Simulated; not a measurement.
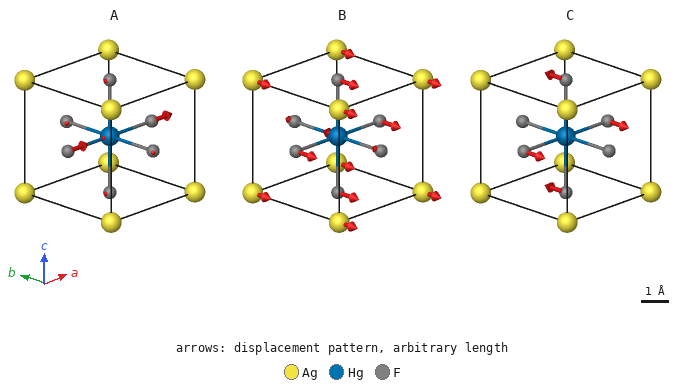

Modes of crystalline AgHgF3 (a generated structure), space group Pm-3m (No. 221), at the zone centre (one member of each degenerate set). The red arrows give the relative displacements of the atoms. The picture is a ball-and-stick view of the cell of the calculation, seen from a free direction.

Computed with DFT PBE, scalar-relativistic, plane waves, PAW.

The frequencies depend somewhat on the k-mesh and the smearing.

Q: Give the symmetry species and the selection rules of each.

A: A is T₁u, infrared-active by symmetry (395 cm⁻¹). B is T₁u, infrared-active by symmetry (63 cm⁻¹). C is T₂u, silent by symmetry (neither infrared- nor Raman-active) (107i cm⁻¹). The crystal has a centre of inversion, so no mode is both. In a metal the free carriers screen the infrared response.

The PBE phonon run behind this took 3.5 min on one thread (processor not recorded). The program was a development build.
